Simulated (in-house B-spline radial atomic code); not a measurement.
Ts³⁺ (Z = 117, 114 electrons) in the configuration [Rn] 5f14 6d10 7s2 7p2 (high spin). All runs are scalar-relativistic, spin-polarised and spherical, computed with an in-house B-spline radial code (spin-free X2C). Hartree-Fock is the average over the configuration. Wanted, and plotted below: the eigenvalue (eV) of the 7s up orbital by 5 methods.

The deepest is Hartree-Fock (−58.3) and the shallowest AM05 (−51.3), a spread of 7.00 eV. In order (eV): Hartree-Fock (−58.3), r2SCAN (−52.1), revTPSS (−51.5), PBEsol (−51.3), AM05 (−51.3). On the whole, exact exchange removes self-interaction and deepens occupied levels.

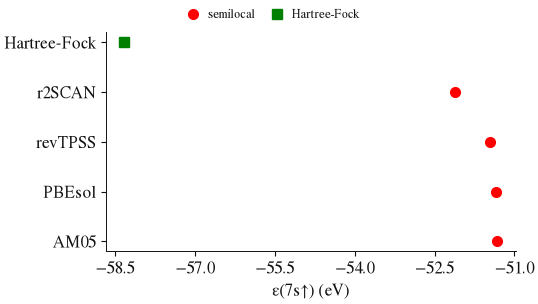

Timing: 5 timed runs behind this took 0.35 to 0.67 s of wall time each (median 0.56 s), on one thread (processor not recorded).
